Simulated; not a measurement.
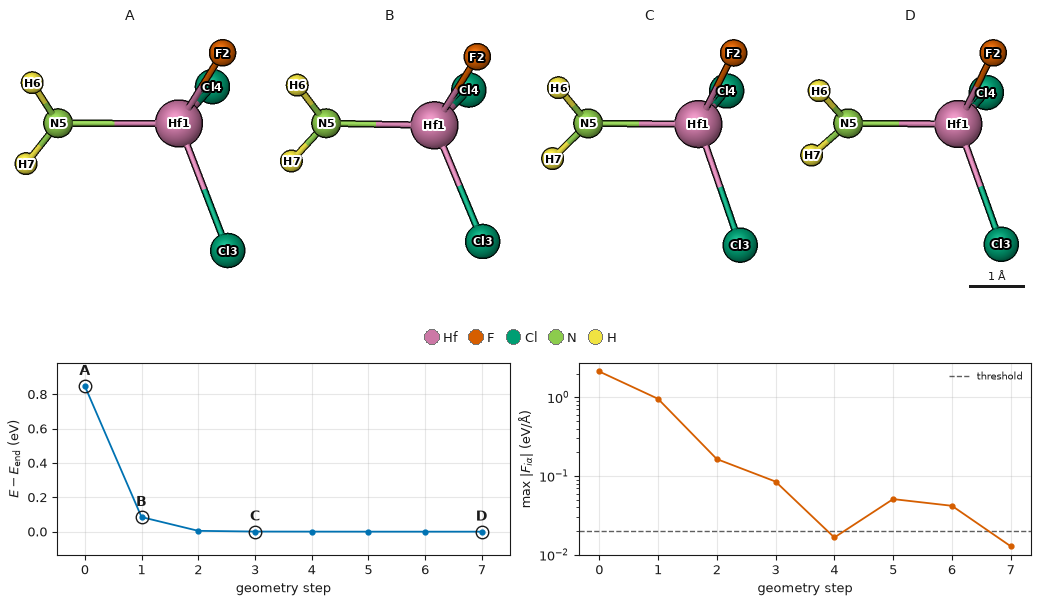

Frames of a relaxation of HfNH$_{2}$Cl$_{2}$F, marked on the history of the run. A ball-and-stick model, seen at a tilt.

The run prepares the start of a later molecular dynamics calculation, from a guessed geometry.

Computed with RKS PBE/def2-SVP. Set-up: no spin polarisation; force threshold 0.02 eV/Å; at most 40 steps.

Describe the path.

Over 7 geometry steps the energy falls by 0.848 eV. The largest force component goes from 2.1 to 0.013 eV/Å. The forces were under the threshold at step 4 (counted from 0), but the run went on from there. The atom that moves furthest after the best rigid fit is H6 (0.20 Å). Largest moves by element: H 0.20 Å, N 0.18 Å, Cl 0.18 Å, F 0.17 Å, Hf 0.02 Å. Some distances before and after: Hf1–N5 2.208 → 2.013 Å, Hf1–Cl3 2.520 → 2.369 Å, Hf1–F2 1.980 → 1.911 Å, N5–H6 1.060 → 1.028 Å. Among the angles between lasting bonds that change: H6–N5–H7 120.0° → 108.5°, Hf1–N5–H6 120.0° → 125.6°, F2–Hf1–N5 109.5° → 104.9°. The run took 13 s on 2 threads of Intel(R) Xeon(R) 6975P-C (Granite Rapids), with other jobs on the host, peak memory 0.23 GiB. From step 0 to 1: Cl atoms move most (0.19 Å), energy −0.763 eV. From step 1 to 3: F2 moves most (0.11 Å), energy −0.084 eV. From step 3 to 7: H7 moves most (0.09 Å), energy −0.001 eV.

```tsv
step	E − E(0), eV	largest force component, eV/Å
0	0.0000	2.1252
1	-0.7629	0.9566
2	-0.8430	0.1644
3	-0.8471	0.0851
4	-0.8475	0.0166
5	-0.8477	0.0510
6	-0.8478	0.0419
7	-0.8478	0.0129
```
